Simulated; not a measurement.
**Run report: C$_{16}$H (charge +1), molecular dynamics (part 1 of 2)**

The run: molecular dynamics of C$_{16}$H (defect cell, 17 atoms in the cell, total charge +1). Method and program: DFT PBE-D3(BJ), scalar-relativistic, plane waves, PAW, PAW set soft_1, no spin polarisation.

It belongs to a series of runs on one base structure; here: dynamics from the last frame of the run before.

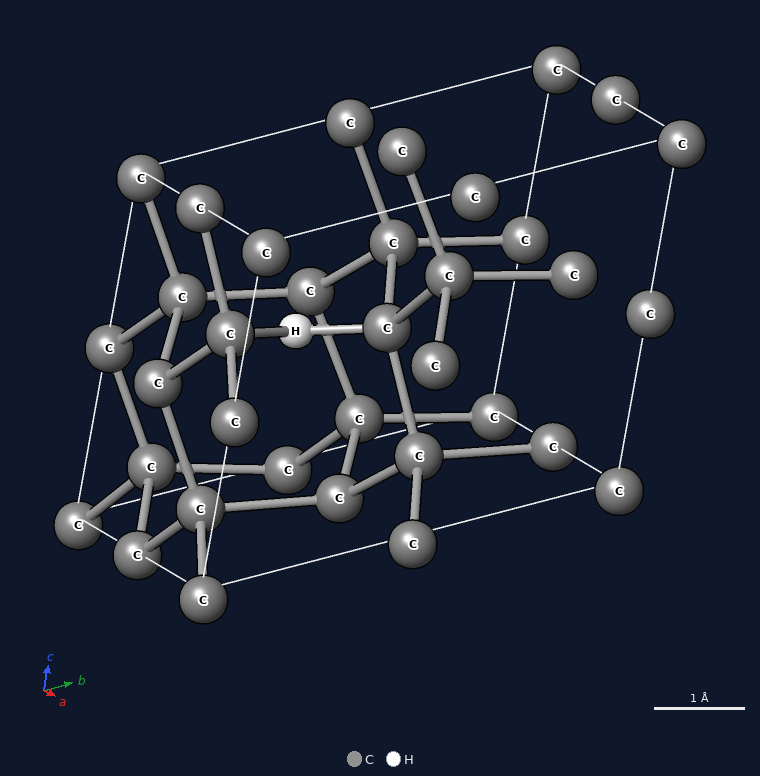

Figure 1. The structure as given in the input (ball-and-stick view of the cell of the calculation, seen slightly off an axis). An atom can appear more than once, as a periodic image.

## Input file
```yaml
accuracy: low
crystal:
  lattice:
    - [0.0, 3.57, 3.57]
    - [3.57, 0.0, 3.57]
    - [3.57, 3.57, 0.0]
  atoms:
    - { symbol: C, position: [0.01339231, 0.00555308, -0.02569947] }
    - { symbol: C, position: [0.12235855, 0.12560331, 0.12704961] }
    - { symbol: C, position: [0.00789063, 0.0053363, 0.48366191] }
    - { symbol: C, position: [0.13141327, 0.12318969, 0.61992537] }
    - { symbol: C, position: [0.02343464, 0.50500536, -0.02050308] }
    - { symbol: C, position: [0.14097571, 0.621167, 0.1170083] }
    - { symbol: C, position: [0.01451894, 0.48406882, 0.49896174] }
    - { symbol: C, position: [0.12279891, 0.63413832, 0.61446437] }
    - { symbol: C, position: [0.50775666, -0.00459751, -0.00307582] }
    - { symbol: C, position: [0.63984922, 0.08736111, 0.12888981] }
    - { symbol: C, position: [0.52271671, -0.0362338, 0.50514657] }
    - { symbol: C, position: [0.64466212, 0.08080375, 0.63624155] }
    - { symbol: C, position: [0.51015908, 0.47837907, 0.0101994] }
    - { symbol: C, position: [0.64762921, 0.61179591, 0.11953607] }
    - { symbol: C, position: [0.48945818, 0.52851895, 0.48191761] }
    - { symbol: C, position: [0.63414632, 0.61086495, 0.63663929] }
    - { symbol: H, position: [0.44802218, 0.31420322, 0.530823] }
total_charge: 1
basis:
  ecutwfc: 420.0
kpoints:
  mp_grid: { grid: [3, 3, 3] }
hamiltonian:
  xc: pbe
  dispersion: d3bj
  pseudopotentials: { kind: paw, paw: { folder: soft_1 } }
scf:
  occupations: { method: fermi_dirac, width: 0.05 }
  lower_state_search: "off"
md:
  timestep: 0.75
  n_steps: 280
  ensemble: nvt_langevin
  temperature: 1680.0
  initial_velocities: maxwell_boltzmann
  seed: 846010
  friction: 0.01
```

Launched with:
```bash
dft run input.yaml --threads 1 --pin off --max-ram 3072MiB --backend cpu --events-out ev --progress --plain --runs-dir out
```

## The program's output
```
Warning: md: disabling space-group detection — thermal motion breaks the input geometry's symmetry, so no spatial operation reduces the k-mesh or symmetrises the density; time reversal is kept, so that k and −k are solved as one point where they differ and the mesh holds both, and exact exchange and, on two spinor components, a DFT+U term hold to it where the run has them: on two components no moment then forms, and a state that bears one, which a typed moment (crystal.atoms[].spin; refused beside efield: under a hybrid functional) reaches, can lie lower, under hf by electronvolts; crystal.symmetry.detect: false (a key that needs symmetry detection or time reversal refuses this as the deck is read) with time_reversal: false beside it drops time reversal too
Engine: dft, aarch64-unknown-linux-gnu
Pseudopotentials: kind: paw
Pseudopotential: C, paw, valence charge 4, recommended cutoff 420 eV (normal), [file]
Pseudopotential: H, paw, valence charge 1, recommended cutoff 420 eV (normal), [file]
Functional definition: PBE
  parameter kappa = 0.804
  parameter beta = 0.06672455060314922
  exchange = pbe_x(kappa = kappa, mu = beta*pi^2/3)
  correlation = pbe_c(beta = beta)
Crystal: 17 atoms, lattice volume = 90.999 Å³
Basis set: ecut = 420 eV, 1807 PW (Γ), exchange–correlation on 72×72×72 points (8 copies of the dense FFT grid, shifted against one another)
Bands: 49, of which v1, the nominal top of the filled ones, is band 32 counted from 1 (31 counted from 0)
Symmetry: 1 space group operations
k-points: 14 of 27 (time reversal used)
Non-local potential: C, projectors of the file, l = 0: 2, l = 1: 2, l = 2: 1
Non-local potential: H, projectors of the file, l = 0: 2, l = 1: 1
PAW form: soft (Blöchl's): semilocal exchange-correlation on the pseudo side does not see the compensation charge
PAW one-centre angular grid: C, 110 points (default); XC on 64 Gauss nodes
PAW one-centre angular grid: H, 110 points (default); XC on 64 Gauss nodes
Initial density: superposition of atomic densities (chi_scale 0.1, normalization cell, long waves kept (reshape's long-wave potential 0.04 eV rms))
Initial wavefunctions: pseudopotential atomic-orbital guess
Functional: x = pbe(κ = 0.804, μ = 0.2195149727645171), c = pbe(β = 0.06672455060314922)
SCF iter   1: F=—  HF=-4045.953071 eV  |F-HF|=—  |Δ(HF+E_count)|=         —  Δρ=1.46e-1  dr2=1.39e1  ethr=3.10e-3  ⟨swp⟩=5.9  Hψ=2893  notcnv=0  defer=73
preconditioner: auto → Resta (q_TF=auto, 2.573 Å⁻¹)  ε∞=4.3  [insulator: Δε(μ)=2.461 eV  Ē_g=17.097 eV  σ=0.050 eV  W_gap=1.00  n_scr=26 (ndim 8)  ℏωp=31.1 eV  f_vac=0.000  D(μ)=0.00/eV (n_scr^D=0)  ε∞_Penn≈4.3]
SCF iter   2: F=—  HF=-4042.281942 eV  |F-HF|=—  |Δ(HF+E_count)|=    3.67e0  Δρ=8.03e-2  dr2=4.28e0  ethr=3.10e-3  ⟨swp⟩=2.1  Hψ=1321  notcnv=0  defer=165
SCF iter   3: F=—  HF=-4040.832265 eV  |F-HF|=—  |Δ(HF+E_count)|=    1.45e0  Δρ=7.33e-3  dr2=2.42e-2  ethr=3.10e-3  ⟨swp⟩=2.4  Hψ=1048  notcnv=0  defer=165
SCF iter   4: F=—  HF=-4040.858143 eV  |F-HF|=—  |Δ(HF+E_count)|=   2.59e-2  Δρ=2.30e-3  dr2=3.49e-3  ethr=3.78e-5  ⟨swp⟩=2.2  Hψ=1285  notcnv=0  defer=159
SCF iter   5: F=—  HF=-4040.859456 eV  |F-HF|=—  |Δ(HF+E_count)|=   1.31e-3  Δρ=4.21e-4  dr2=9.01e-5  ethr=5.46e-6  ⟨swp⟩=2.0  Hψ=975  notcnv=0  defer=159
SCF iter   6: F=—  HF=-4040.859573 eV  |F-HF|=—  |Δ(HF+E_count)|=   1.17e-4  Δρ=1.15e-4  dr2=7.59e-6  ethr=1.41e-7  ⟨swp⟩=2.0  Hψ=975  notcnv=0  defer=159
SCF iter   7: F=—  HF=-4040.859577 eV  |F-HF|=—  |Δ(HF+E_count)|=   4.11e-6  Δρ=2.58e-5  dr2=3.65e-7  ethr=1.19e-8  ⟨swp⟩=2.0  Hψ=1015  notcnv=0  defer=159
SCF iter   8: F=—  HF=-4040.859577 eV  |F-HF|=—  |Δ(HF+E_count)|=   2.31e-7  Δρ=5.46e-6  dr2=2.00e-8  ethr=5.70e-10  ⟨swp⟩=2.0  Hψ=975  notcnv=0  defer=159
SCF iter   9: F=-4040.859577 eV  HF=-4040.859577 eV  |F-HF|=1.38e-9  |Δ(HF+E_count)|=   1.20e-8  Δρ=1.63e-6  dr2=1.67e-9  ethr=2.66e-11  ⟨swp⟩=4.0  Hψ=1836  notcnv=0
SCF 1 converged in 9 iterations: F = -4040.859577 eV  dr2 = 1.67e-9
  greatest PAW one-centre occupation: 0.663 electrons in one spin orbital (limit 2), on the C atom at site 11 (counted from 0), in its partial waves of l = 0
md step     0: t =     0.00 fs  T =  1581.2 K  F+E_penalty+E_count = -4040.85957728 eV  E_kin = 3.474509 eV  (9 SCF iters)
Initial density: handed on by an earlier stage of this run
Initial wavefunctions: those handed on with the density
iter 1 solved again at ethr=4.83e-5 eV; its pass at ethr=3.10e-3 eV (dr2=3.09e-2 eV) is discarded
SCF iter   1: F=—  HF=-4040.805300 eV  |F-HF|=—  |Δ(HF+E_count)|=         —  Δρ=6.69e-3  dr2=3.16e-2  ethr=4.83e-5  ⟨swp⟩=3.9  Hψ=3528  notcnv=0
preconditioner: auto → Resta (q_TF=auto, 2.573 Å⁻¹)  ε∞=4.4  [insulator: Δε(μ)=1.658 eV  Ē_g=16.941 eV  σ=0.050 eV  W_gap=1.00  n_scr=26 (ndim 8)  ℏωp=31.1 eV  f_vac=0.000  D(μ)=0.00/eV (n_scr^D=0)  ε∞_Penn≈4.4]
SCF iter   2: F=—  HF=-4040.798048 eV  |F-HF|=—  |Δ(HF+E_count)|=   7.25e-3  Δρ=3.15e-3  dr2=4.88e-3  ethr=4.83e-5  ⟨swp⟩=2.5  Hψ=979  notcnv=0  defer=1
SCF iter   3: F=—  HF=-4040.796868 eV  |F-HF|=—  |Δ(HF+E_count)|=   1.18e-3  Δρ=6.73e-4  dr2=1.91e-4  ethr=7.63e-6  ⟨swp⟩=2.6  Hψ=1073  notcnv=0  defer=1
SCF iter   4: F=—  HF=-4040.796848 eV  |F-HF|=—  |Δ(HF+E_count)|=   1.96e-5  Δρ=1.05e-4  dr2=7.51e-6  ethr=2.99e-7  ⟨swp⟩=2.8  Hψ=1120  notcnv=0  defer=1
SCF iter   5: F=—  HF=-4040.796844 eV  |F-HF|=—  |Δ(HF+E_count)|=   4.37e-6  Δρ=2.17e-5  dr2=3.91e-7  ethr=1.17e-8  ⟨swp⟩=2.7  Hψ=1095  notcnv=0  defer=1
SCF iter   6: F=—  HF=-4040.796844 eV  |F-HF|=—  |Δ(HF+E_count)|=   8.99e-8  Δρ=6.10e-6  dr2=2.39e-8  ethr=6.11e-10  ⟨swp⟩=2.1  Hψ=1030  notcnv=0  defer=1
SCF iter   7: F=-4040.796844 eV  HF=-4040.796844 eV  |F-HF|=7.78e-10  |Δ(HF+E_count)|=   1.50e-8  Δρ=1.49e-6  dr2=1.72e-9  ethr=2.66e-11  ⟨swp⟩=4.0  Hψ=1928  notcnv=0
SCF 2 converged in 7 iterations: F = -4040.796844 eV  dr2 = 1.72e-9
  greatest PAW one-centre occupation: 0.662 electrons in one spin orbital (limit 2), on the C atom at site 11 (counted from 0), in its partial waves of l = 0
md step     1: t =     0.75 fs  T =  1616.7 K  F+E_penalty+E_count = -4040.79684405 eV  E_kin = 3.552616 eV  (7 SCF iters, 3 dispersion substeps)
[... from here on the SCF iterations and repeated set-up lines of each step are left out, up to the last step ...]
md step     2: t =     1.50 fs  T =  1566.4 K  F+E_penalty+E_count = -4040.67005631 eV  E_kin = 3.441986 eV  (7 SCF iters, 3 dispersion substeps)
md step     3: t =     2.25 fs  T =  1538.6 K  F+E_penalty+E_count = -4040.47229951 eV  E_kin = 3.381021 eV  (7 SCF iters, 3 dispersion substeps)
md step     4: t =     3.00 fs  T =  1456.4 K  F+E_penalty+E_count = -4040.20464817 eV  E_kin = 3.200338 eV  (7 SCF iters, 3 dispersion substeps)
md step     5: t =     3.75 fs  T =  1278.8 K  F+E_penalty+E_count = -4039.87786755 eV  E_kin = 2.810122 eV  (5 SCF iters, 3 dispersion substeps)
md step     6: t =     4.50 fs  T =  1099.0 K  F+E_penalty+E_count = -4039.52862700 eV  E_kin = 2.415012 eV  (5 SCF iters, 3 dispersion substeps)
md step     7: t =     5.25 fs  T =   898.7 K  F+E_penalty+E_count = -4039.19952100 eV  E_kin = 1.974910 eV  (5 SCF iters, 3 dispersion substeps)
md step     8: t =     6.00 fs  T =   887.2 K  F+E_penalty+E_count = -4038.90676436 eV  E_kin = 1.949458 eV  (5 SCF iters, 3 dispersion substeps)
md step     9: t =     6.75 fs  T =   770.1 K  F+E_penalty+E_count = -4038.67058896 eV  E_kin = 1.692324 eV  (5 SCF iters, 3 dispersion substeps)
md step    10: t =     7.50 fs  T =   698.2 K  F+E_penalty+E_count = -4038.51959530 eV  E_kin = 1.534325 eV  (7 SCF iters, 3 dispersion substeps)
md step    11: t =     8.25 fs  T =   694.0 K  F+E_penalty+E_count = -4038.43499811 eV  E_kin = 1.525098 eV  (5 SCF iters, 3 dispersion substeps)
md step    12: t =     9.00 fs  T =   717.2 K  F+E_penalty+E_count = -4038.41395311 eV  E_kin = 1.575997 eV  (5 SCF iters, 3 dispersion substeps)
md step    13: t =     9.75 fs  T =   823.6 K  F+E_penalty+E_count = -4038.46466058 eV  E_kin = 1.809687 eV  (5 SCF iters, 3 dispersion substeps)
md step    14: t =    10.50 fs  T =   824.1 K  F+E_penalty+E_count = -4038.57252677 eV  E_kin = 1.810959 eV  (5 SCF iters, 3 dispersion substeps)
md step    15: t =    11.25 fs  T =   954.6 K  F+E_penalty+E_count = -4038.70868176 eV  E_kin = 2.097717 eV  (5 SCF iters, 3 dispersion substeps)
md step    16: t =    12.00 fs  T =   944.1 K  F+E_penalty+E_count = -4038.83735522 eV  E_kin = 2.074476 eV  (5 SCF iters, 3 dispersion substeps)
md step    17: t =    12.75 fs  T =   994.9 K  F+E_penalty+E_count = -4038.97856405 eV  E_kin = 2.186258 eV  (5 SCF iters, 3 dispersion substeps)
md step    18: t =    13.50 fs  T =  1099.4 K  F+E_penalty+E_count = -4039.14921417 eV  E_kin = 2.415921 eV  (5 SCF iters, 3 dispersion substeps)
md step    19: t =    14.25 fs  T =  1197.8 K  F+E_penalty+E_count = -4039.35848775 eV  E_kin = 2.632075 eV  (5 SCF iters, 3 dispersion substeps)
md step    20: t =    15.00 fs  T =  1272.2 K  F+E_penalty+E_count = -4039.59088247 eV  E_kin = 2.795551 eV  (7 SCF iters, 3 dispersion substeps)
md step    21: t =    15.75 fs  T =  1370.6 K  F+E_penalty+E_count = -4039.78435985 eV  E_kin = 3.011868 eV  (5 SCF iters, 3 dispersion substeps)
md step    22: t =    16.50 fs  T =  1414.1 K  F+E_penalty+E_count = -4039.89476782 eV  E_kin = 3.107346 eV  (5 SCF iters, 3 dispersion substeps)
md step    23: t =    17.25 fs  T =  1458.7 K  F+E_penalty+E_count = -4039.89932469 eV  E_kin = 3.205331 eV  (5 SCF iters, 3 dispersion substeps)
md step    24: t =    18.00 fs  T =  1436.9 K  F+E_penalty+E_count = -4039.79608456 eV  E_kin = 3.157583 eV  (5 SCF iters, 3 dispersion substeps)
md step    25: t =    18.75 fs  T =  1385.6 K  F+E_penalty+E_count = -4039.62242114 eV  E_kin = 3.044675 eV  (5 SCF iters, 3 dispersion substeps)
md step    26: t =    19.50 fs  T =  1361.4 K  F+E_penalty+E_count = -4039.40763031 eV  E_kin = 2.991676 eV  (5 SCF iters, 3 dispersion substeps)
md step    27: t =    20.25 fs  T =  1220.0 K  F+E_penalty+E_count = -4039.18598600 eV  E_kin = 2.680848 eV  (5 SCF iters, 3 dispersion substeps)
md step    28: t =    21.00 fs  T =  1191.2 K  F+E_penalty+E_count = -4038.98904985 eV  E_kin = 2.617617 eV  (5 SCF iters, 3 dispersion substeps)
md step    29: t =    21.75 fs  T =  1141.6 K  F+E_penalty+E_count = -4038.83748019 eV  E_kin = 2.508640 eV  (5 SCF iters, 3 dispersion substeps)
md step    30: t =    22.50 fs  T =  1056.1 K  F+E_penalty+E_count = -4038.76602993 eV  E_kin = 2.320690 eV  (7 SCF iters, 3 dispersion substeps)
md step    31: t =    23.25 fs  T =  1094.3 K  F+E_penalty+E_count = -4038.77657548 eV  E_kin = 2.404611 eV  (5 SCF iters, 3 dispersion substeps)
md step    32: t =    24.00 fs  T =  1267.0 K  F+E_penalty+E_count = -4038.83285276 eV  E_kin = 2.784167 eV  (5 SCF iters, 3 dispersion substeps)
md step    33: t =    24.75 fs  T =  1257.6 K  F+E_penalty+E_count = -4038.89567206 eV  E_kin = 2.763399 eV  (5 SCF iters, 3 dispersion substeps)
md step    34: t =    25.50 fs  T =  1296.0 K  F+E_penalty+E_count = -4038.95071223 eV  E_kin = 2.847948 eV  (5 SCF iters, 3 dispersion substeps)
md step    35: t =    26.25 fs  T =  1278.7 K  F+E_penalty+E_count = -4039.03040113 eV  E_kin = 2.809934 eV  (5 SCF iters, 3 dispersion substeps)
md step    36: t =    27.00 fs  T =  1347.0 K  F+E_penalty+E_count = -4039.17782545 eV  E_kin = 2.959815 eV  (5 SCF iters, 3 dispersion substeps)
md step    37: t =    27.75 fs  T =  1414.3 K  F+E_penalty+E_count = -4039.37101820 eV  E_kin = 3.107729 eV  (5 SCF iters, 3 dispersion substeps)
md step    38: t =    28.50 fs  T =  1453.3 K  F+E_penalty+E_count = -4039.55552554 eV  E_kin = 3.193446 eV  (5 SCF iters, 3 dispersion substeps)
md step    39: t =    29.25 fs  T =  1510.6 K  F+E_penalty+E_count = -4039.69761531 eV  E_kin = 3.319521 eV  (5 SCF iters, 3 dispersion substeps)
md step    40: t =    30.00 fs  T =  1616.7 K  F+E_penalty+E_count = -4039.77325364 eV  E_kin = 3.552511 eV  (7 SCF iters, 3 dispersion substeps)
md step    41: t =    30.75 fs  T =  1649.2 K  F+E_penalty+E_count = -4039.78884090 eV  E_kin = 3.623877 eV  (5 SCF iters, 3 dispersion substeps)
md step    42: t =    31.50 fs  T =  1578.6 K  F+E_penalty+E_count = -4039.76918694 eV  E_kin = 3.468748 eV  (5 SCF iters, 3 dispersion substeps)
md step    43: t =    32.25 fs  T =  1568.7 K  F+E_penalty+E_count = -4039.74702739 eV  E_kin = 3.447036 eV  (5 SCF iters, 3 dispersion substeps)
md step    44: t =    33.00 fs  T =  1579.3 K  F+E_penalty+E_count = -4039.70172605 eV  E_kin = 3.470425 eV  (5 SCF iters, 3 dispersion substeps)
md step    45: t =    33.75 fs  T =  1584.0 K  F+E_penalty+E_count = -4039.62124655 eV  E_kin = 3.480619 eV  (5 SCF iters, 3 dispersion substeps)
md step    46: t =    34.50 fs  T =  1556.0 K  F+E_penalty+E_count = -4039.52684335 eV  E_kin = 3.419077 eV  (5 SCF iters, 3 dispersion substeps)
md step    47: t =    35.25 fs  T =  1522.0 K  F+E_penalty+E_count = -4039.39857300 eV  E_kin = 3.344550 eV  (5 SCF iters, 3 dispersion substeps)
md step    48: t =    36.00 fs  T =  1418.7 K  F+E_penalty+E_count = -4039.24371949 eV  E_kin = 3.117481 eV  (5 SCF iters, 3 dispersion substeps)
md step    49: t =    36.75 fs  T =  1350.7 K  F+E_penalty+E_count = -4039.08144300 eV  E_kin = 2.968139 eV  (5 SCF iters, 3 dispersion substeps)
md step    50: t =    37.50 fs  T =  1312.1 K  F+E_penalty+E_count = -4038.92822712 eV  E_kin = 2.883238 eV  (7 SCF iters, 3 dispersion substeps)
md step    51: t =    38.25 fs  T =  1275.5 K  F+E_penalty+E_count = -4038.79461287 eV  E_kin = 2.802794 eV  (5 SCF iters, 3 dispersion substeps)
md step    52: t =    39.00 fs  T =  1282.0 K  F+E_penalty+E_count = -4038.69312281 eV  E_kin = 2.817094 eV  (5 SCF iters, 3 dispersion substeps)
md step    53: t =    39.75 fs  T =  1233.8 K  F+E_penalty+E_count = -4038.62323344 eV  E_kin = 2.711201 eV  (5 SCF iters, 3 dispersion substeps)
md step    54: t =    40.50 fs  T =  1288.5 K  F+E_penalty+E_count = -4038.57131454 eV  E_kin = 2.831359 eV  (5 SCF iters, 3 dispersion substeps)
md step    55: t =    41.25 fs  T =  1328.2 K  F+E_penalty+E_count = -4038.55245736 eV  E_kin = 2.918533 eV  (5 SCF iters, 3 dispersion substeps)
md step    56: t =    42.00 fs  T =  1323.7 K  F+E_penalty+E_count = -4038.57361131 eV  E_kin = 2.908730 eV  (5 SCF iters, 3 dispersion substeps)
md step    57: t =    42.75 fs  T =  1300.6 K  F+E_penalty+E_count = -4038.62690488 eV  E_kin = 2.857941 eV  (5 SCF iters, 3 dispersion substeps)
```

Timing: the PBE-D3(BJ) dynamics run behind this (17 atoms in its input) took 34 min on one thread of Arm Neoverse N1, with a peak memory of 0.36 GiB. The host was shared, so the time is rough. The program was a development build.
